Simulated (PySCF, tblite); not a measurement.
# C4H4O: deprotonation, NMR shifts, part 3 of 3

tblite 0.8.0 and PySCF 2.14.0. Atoms count from 0. Earlier steps stand in the parts before.

## 20. Deprotonation: wB97X-D3(BJ)/ma-def2-TZVP

This step combines the energies above: geometries from PBE0-D3(BJ)/ma-def2-SVP, zero-point and thermal terms from PBE0-D3(BJ)/ma-def2-SVP.

The job: settings as JSON, then the geometry in Å.

```
{"job": {"kind": "ac", "geom": {"xc": "PBE0", "basis": "ma-def2-SVP", "d3": "d3bj", "grid": 1}, "hess": 1, "level": {"xc": "wB97X", "basis": "ma-def2-TZVP", "d3": "d3bj", "solvents": ["acetone"]}}, "charge": 0, "multiplicity": 1}
C      2.189797     0.637065    -0.119047
C      1.163293     0.020967     0.074940
C     -0.079401    -0.709488     0.305343
C     -1.343195     0.038071    -0.014716
O     -0.065097    -1.844145     0.724197
H      3.109077     1.169595    -0.286303
H     -1.379914     0.981673     0.551243
H     -1.356368     0.303378    -1.083672
H     -2.212893    -0.585086     0.227631
```

Output (the driver's rows laid out field by field):

```text
deprotonation site by site, wB97X-D3(BJ)/ma-def2-TZVP // PBE0-D3(BJ)/ma-def2-SVP

row 1
  formula                 C4H3O
  charge                  -1
  multiplicity            1
  smiles                  C#CC(=C)[O-]
  kept                    yes
  pieces                  1
  point_group             Cs
  atom                    3
  element                 C
  electronic              1546.58
  enthalpy                1515.87
  free_energy             1487.02
  solution                acetone 1259.73
  share_gas               0.1644
  share_solution          acetone 0.2457

row 2
  formula                 C4H3O
  charge                  -1
  multiplicity            1
  smiles                  [C-]#CC(C)=O
  kept                    yes
  pieces                  1
  point_group             C1
  atom                    0
  element                 C
  electronic              1541.29
  enthalpy                1515.41
  free_energy             1482.99
  solution                acetone 1256.95
  share_gas               0.8356
  share_solution          acetone 0.7543
```

Wall time 6 min (1 thread of Arm Neoverse V1, shared host); peak memory 0.7 GiB.

Energy needed to remove a proton (kJ/mol, gas phase, 298 K for the thermal columns):

```csv
site,product,electronic,enthalpy,free energy
C3,C#CC(=C)[O-],1546.6,1515.9,1487.0
C0,[C-]#CC(C)=O,1541.3,1515.4,1483.0
```

Free energies in a continuum (kJ/mol, same sign; the bare proton is left unsolvated, so these are no solution acidities or basicities): acetone: C3 1259.7, C0 1257.0.

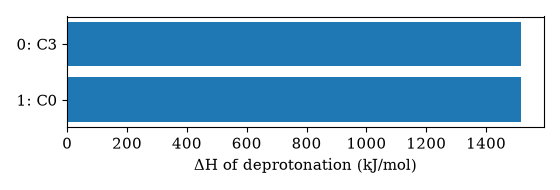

Energy needed to remove a proton, as enthalpies.

## 21. NMR shifts: GIAO PBE0/pcSseg-1

The job: settings as JSON, then the geometry in Å.

```
{"job": {"kind": "nmr", "xc": "PBE0", "basis": "pcSseg-1", "pop": false}, "charge": 0, "multiplicity": 1}
C      2.189797     0.637065    -0.119047
C      1.163293     0.020967     0.074940
C     -0.079401    -0.709488     0.305343
C     -1.343195     0.038071    -0.014716
O     -0.065097    -1.844145     0.724197
H      3.109077     1.169595    -0.286303
H     -1.379914     0.981673     0.551243
H     -1.356368     0.303378    -1.083672
H     -2.212893    -0.585086     0.227631
```

Method: GIAO PBE0/pcSseg-1 NMR shielding, non-relativistic, gas phase.

Log:

```text
coarse grid: 7912 points
cycle   1  E = -229.5061220697  dE =  6.973e-01  |g| = 7.971e-01  |ddm| = 2.805e+00
cycle   2  E = -229.0809915103  dE =  4.251e-01  |g| = 1.666e+00  |ddm| = 2.977e+00
cycle   3  E = -229.6290515000  dE = -5.481e-01  |g| = 1.730e-01  |ddm| = 2.307e+00
cycle   4  E = -229.6359672969  dE = -6.916e-03  |g| = 5.610e-02  |ddm| = 1.973e-01
cycle   5  E = -229.6366545369  dE = -6.872e-04  |g| = 1.334e-02  |ddm| = 5.746e-02
cycle   6  E = -229.6366807109  dE = -2.617e-05  |g| = 8.171e-03  |ddm| = 1.356e-02
cycle   7  E = -229.6366964280  dE = -1.572e-05  |g| = 2.312e-03  |ddm| = 6.163e-03
cycle   8  E = -229.6366975545  dE = -1.127e-06  |g| = 4.544e-04  |ddm| = 2.849e-03
final grid: 77528 points
cycle   9  E = -229.6789277475  dE = -1.770e-06  |g| = 1.140e-02  |ddm| = 3.008e-02
cycle  10  E = -229.6788467002  dE =  8.105e-05  |g| = 2.360e-02  |ddm| = 3.005e-02
cycle  11  E = -229.6789526458  dE = -1.059e-04  |g| = 1.353e-03  |ddm| = 2.211e-02
cycle  12  E = -229.6789530392  dE = -3.934e-07  |g| = 1.876e-04  |ddm| = 1.164e-03
cycle  13  E = -229.6789530429  dE = -3.658e-09  |g| = 1.452e-04  |ddm| = 2.820e-04
cycle  14  E = -229.6789530477  dE = -4.850e-09  |g| = 4.094e-05  |ddm| = 1.112e-04
cycle  15  E = -229.6789530481  dE = -4.204e-10  |g| = 6.688e-06  |ddm| = 3.637e-05
converged SCF energy = -229.6789530481

GIAO shielding tensors (ppm)
atom      isotropic    diamagn.    paramagn.     s11        s22        s33       span
  0 C      100.747     257.496    -156.749     40.698     47.714    213.828    173.130
  1 C      101.417     263.054    -161.636     -1.800     11.696    294.356    296.156
  2 C       -1.801     243.082    -244.883   -108.505      4.855     98.247    206.752
  3 C      149.321     252.579    -103.259    126.015    131.539    190.407     64.392
  4 O     -387.422     397.226    -784.648  -1010.503   -496.074    344.311   1354.814
  5 H       28.311      32.157      -3.846     24.333     24.824     35.775     11.442
  6 H       28.876      28.944      -0.068     26.194     28.618     31.816      5.622
  7 H       28.891      28.967      -0.077     26.267     28.450     31.954      5.687
  8 H       29.162      28.988       0.174     26.220     27.285     33.981      7.761
```

Wall time 4.4 s (1 thread of Arm Neoverse V1, shared host).

No reference compound was run at this level, so shieldings alone are listed. Atoms listed in one row are averaged.

```csv
atoms,environment,σ (ppm)
C2,carbonyl carbon of an ynone,-1.8
C0,terminal alkyne carbon,100.7
C1,alkyne carbon,101.4
C3,methyl carbon α to a carbonyl,149.3
H5,hydrogen on a terminal alkyne carbon,28.31
"H6, H7, H8",hydrogen on a methyl carbon α to a carbonyl,28.98
O4,ketone oxygen,-387.4
```

## 22. NMR shifts (C4H3O−, [C-]#CC(C)=O): GIAO PBE0/pcSseg-1

The job: settings as JSON, then the geometry in Å.

```
{"job": {"kind": "nmr", "xc": "PBE0", "basis": "pcSseg-1", "pop": false}, "charge": -1, "multiplicity": 1}
C      2.179852     0.619925    -0.253891
C      1.158141    -0.090405    -0.084316
C     -0.067342    -0.780346     0.111985
C     -1.309159     0.107243     0.154589
O     -0.205375    -1.998788     0.234201
H     -1.158780     0.949192     0.846539
H     -1.476749     0.540121    -0.845021
H     -2.188543    -0.483981     0.451214
```

Method: GIAO PBE0/pcSseg-1 NMR shielding, non-relativistic, gas phase.

Log:

```text
coarse grid: 7296 points
cycle   1  E = -228.8906571930  dE =  5.752e-01  |g| = 8.383e-01  |ddm| = 2.705e+00
cycle   2  E = -228.5885608974  dE =  3.021e-01  |g| = 1.532e+00  |ddm| = 4.003e+00
cycle   3  E = -229.0316405658  dE = -4.431e-01  |g| = 2.417e-01  |ddm| = 2.535e+00
cycle   4  E = -229.0460351745  dE = -1.439e-02  |g| = 6.706e-02  |ddm| = 4.936e-01
cycle   5  E = -229.0465352581  dE = -5.001e-04  |g| = 4.730e-02  |ddm| = 1.359e-01
cycle   6  E = -229.0470972625  dE = -5.620e-04  |g| = 1.313e-02  |ddm| = 7.255e-02
cycle   7  E = -229.0471405952  dE = -4.333e-05  |g| = 2.258e-03  |ddm| = 1.950e-02
cycle   8  E = -229.0471416993  dE = -1.104e-06  |g| = 5.253e-04  |ddm| = 3.321e-03
final grid: 72160 points
cycle   9  E = -229.0891327751  dE = -2.564e-06  |g| = 1.040e-02  |ddm| = 2.562e-02
cycle  10  E = -229.0890675698  dE =  6.521e-05  |g| = 2.102e-02  |ddm| = 3.093e-02
cycle  11  E = -229.0891536014  dE = -8.603e-05  |g| = 1.592e-03  |ddm| = 2.115e-02
cycle  12  E = -229.0891541680  dE = -5.666e-07  |g| = 3.805e-04  |ddm| = 1.664e-03
cycle  13  E = -229.0891541932  dE = -2.525e-08  |g| = 2.095e-04  |ddm| = 8.527e-04
cycle  14  E = -229.0891542049  dE = -1.166e-08  |g| = 3.761e-05  |ddm| = 3.185e-04
cycle  15  E = -229.0891542053  dE = -3.597e-10  |g| = 8.055e-06  |ddm| = 8.688e-05
converged SCF energy = -229.0891542053

GIAO shielding tensors (ppm)
atom      isotropic    diamagn.    paramagn.     s11        s22        s33       span
  0 C      -56.995     285.103    -342.098   -212.000    -95.981    136.995    348.996
  1 C       64.709     258.879    -194.170    -41.762    -37.000    272.889    314.652
  2 C       10.022     244.852    -234.830    -71.418     -2.455    103.938    175.356
  3 C      147.612     252.123    -104.511    115.539    138.313    188.985     73.446
  4 O     -235.809     399.636    -635.445   -675.468   -349.944    317.984    993.452
  5 H       29.192      30.760      -1.568     26.567     29.653     31.357      4.790
  6 H       29.254      30.611      -1.357     27.076     29.099     31.587      4.511
  7 H       30.354      30.916      -0.562     27.739     29.059     34.263      6.524
```

Wall time 3.8 s (1 thread of Arm Neoverse V1, shared host).

No reference compound was run at this level, so shieldings alone are listed. Atoms listed in one row are averaged.

```csv
atoms,environment,σ (ppm)
C0,carbanion centre,-57.0
C2,carbonyl carbon of an ynone,10.0
C1,alkyne carbon,64.7
C3,methyl carbon α to a carbonyl,147.6
"H5, H6, H7",hydrogen on a methyl carbon α to a carbonyl,29.60
O4,ketone oxygen,-235.8
```

## 23. NMR shifts (C4H3O−, C#CC(=C)[O-]): GIAO PBE0/pcSseg-1

The job: settings as JSON, then the geometry in Å.

```
{"job": {"kind": "nmr", "xc": "PBE0", "basis": "pcSseg-1", "pop": false}, "charge": -1, "multiplicity": 1}
C      2.150049     0.620768    -0.182924
C      1.099842     0.031959     0.018990
C     -0.126729    -0.750499     0.310403
C     -1.294092    -0.200854    -0.198638
O      0.036617    -1.811409     0.978245
H      3.078472     1.129876    -0.355853
H     -1.272700     0.733942    -0.764309
H     -2.251308    -0.705524    -0.034499
```

With the program's defaults for keys left out, this is: GIAO PBE0/pcSseg-1 NMR shielding, non-relativistic, gas phase.

Log:

```text
coarse grid: 7296 points
cycle   1  E = -228.8739704609  dE =  6.571e-01  |g| = 8.866e-01  |ddm| = 2.738e+00
cycle   2  E = -227.7513027293  dE =  1.123e+00  |g| = 2.312e+00  |ddm| = 1.028e+01
cycle   3  E = -229.0090962593  dE = -1.258e+00  |g| = 3.771e-01  |ddm| = 9.927e+00
cycle   4  E = -229.0394290186  dE = -3.033e-02  |g| = 1.869e-01  |ddm| = 5.183e-01
cycle   5  E = -229.0468718710  dE = -7.443e-03  |g| = 6.433e-02  |ddm| = 2.158e-01
cycle   6  E = -229.0478197452  dE = -9.479e-04  |g| = 2.174e-02  |ddm| = 7.160e-02
cycle   7  E = -229.0479122433  dE = -9.250e-05  |g| = 1.178e-02  |ddm| = 2.128e-02
cycle   8  E = -229.0479480260  dE = -3.578e-05  |g| = 1.094e-03  |ddm| = 1.349e-02
cycle   9  E = -229.0479482990  dE = -2.730e-07  |g| = 4.456e-04  |ddm| = 1.992e-03
final grid: 72160 points
cycle  10  E = -229.0900122656  dE = -4.561e-06  |g| = 1.004e-02  |ddm| = 3.149e-02
cycle  11  E = -229.0899431407  dE =  6.912e-05  |g| = 2.101e-02  |ddm| = 3.193e-02
cycle  12  E = -229.0900314822  dE = -8.834e-05  |g| = 1.778e-03  |ddm| = 2.576e-02
cycle  13  E = -229.0900322872  dE = -8.050e-07  |g| = 2.728e-04  |ddm| = 2.171e-03
cycle  14  E = -229.0900322987  dE = -1.148e-08  |g| = 1.227e-04  |ddm| = 2.853e-04
cycle  15  E = -229.0900323024  dE = -3.760e-09  |g| = 3.930e-05  |ddm| = 1.251e-04
cycle  16  E = -229.0900323027  dE = -2.990e-10  |g| = 1.981e-05  |ddm| = 4.097e-05
converged SCF energy = -229.0900323027

GIAO shielding tensors (ppm)
atom      isotropic    diamagn.    paramagn.     s11        s22        s33       span
  0 C      127.550     258.719    -131.170     73.969     75.880    232.800    158.831
  1 C       84.592     265.132    -180.540    -30.313     -7.337    291.426    321.739
  2 C       24.898     238.865    -213.966    -86.745     69.379     92.061    178.806
  3 C      115.796     256.480    -140.684     26.209    139.319    181.860    155.651
  4 O        7.067     400.670    -393.603   -219.367    -87.895    328.463    547.830
  5 H       30.044      33.716      -3.671     25.960     25.965     38.207     12.248
  6 H       28.440      32.373      -3.932     25.779     26.743     32.799      7.020
  7 H       28.614      31.626      -3.012     25.206     27.396     33.239      8.033
```

Wall time 3.8 s (1 thread of Arm Neoverse V1, shared host).

No reference compound was run at this level, so shieldings alone are listed.

```csv
atoms,environment,σ (ppm)
C2,fully substituted alkene carbon,24.9
C1,alkyne carbon,84.6
C3,terminal =CH2 carbon,115.8
C0,terminal alkyne carbon,127.5
H6,hydrogen on a terminal =CH2 carbon,28.44
H7,hydrogen on a terminal =CH2 carbon,28.61
H5,hydrogen on a terminal alkyne carbon,30.04
O4,oxygen bonded to C,7.1
```

## 24. Spectra of the species

The job: settings as JSON, then the geometry in Å.

```
{"job": {"kind": "ac", "geom": {"xc": "PBE0", "basis": "ma-def2-SVP", "d3": "d3bj", "grid": 1}, "hess": 1, "level": {"xc": "wB97X", "basis": "ma-def2-TZVP", "d3": "d3bj", "solvents": ["acetone"]}, "spectra": true}, "charge": 0, "multiplicity": 1}
C      2.189797     0.637065    -0.119047
C      1.163293     0.020967     0.074940
C     -0.079401    -0.709488     0.305343
C     -1.343195     0.038071    -0.014716
O     -0.065097    -1.844145     0.724197
H      3.109077     1.169595    -0.286303
H     -1.379914     0.981673     0.551243
H     -1.356368     0.303378    -1.083672
H     -2.212893    -0.585086     0.227631
```

Log:

```text
nmr C#CC(C)=O +0: GIAO PBE0/pcSseg-1 NMR shielding, non-relativistic, gas phase
nmr [C-]#CC(C)=O -1: GIAO PBE0/pcSseg-1 NMR shielding, non-relativistic, gas phase
nmr C#CC(=C)[O-] -1: GIAO PBE0/pcSseg-1 NMR shielding, non-relativistic, gas phase
```

Run time: 12 s. Hardware: 1 thread of Arm Neoverse V1, shared host.

This step only lists the spectra that were run on the species above.

## 25. Outcome

The summary covers parts 1 to 3.

| quantity | value |
| --- | --- |
| strongest single infrared mode (GFN2-xTB) | 1750 cm⁻¹, 334 km/mol |
| zero-point energy (GFN2-xTB) | 40.1 kcal/mol |
| rotational constants (main isotopes) | 10.30, 4.02, 2.94 GHz |
| ΔH of deprotonation, C3 (wB97X-D3(BJ)/ma-def2-TZVP) | 1515.9 kJ/mol |
| ΔH of deprotonation, C0 (wB97X-D3(BJ)/ma-def2-TZVP) | 1515.4 kJ/mol |
| shieldings of C, H, O (PBE0/pcSseg-1, a mean where the table joins atoms) | C2 -1.8, C0 100.7, C1 101.4, C3 149.3, H5 28.3, H6 29.0, O4 -387.4 ppm |

What this shows: All 21 modes are real, so the xTB geometry is a minimum. The strongest single mode, at 1750 cm⁻¹, moves mainly C2 and O4. Unscaled tight-binding wavenumbers are off by several per cent, some by more. Its intensities can rank the bands wrongly. Relaxing lowered the energy by 0.047 eV in 4 steps; the close pair that moved most is C0–H5, from 1.051 to 1.075 Å (PBE0/ma-def2-SVP). At wB97X-D3(BJ)/ma-def2-TZVP the ΔH of deprotonation runs from 1515.4 kJ/mol (C0) to 1515.9 kJ/mol (C3). At PBE0/pcSseg-1: Shielding is most anisotropic at O4 (span 1355 ppm, paramagnetic term -785 ppm).
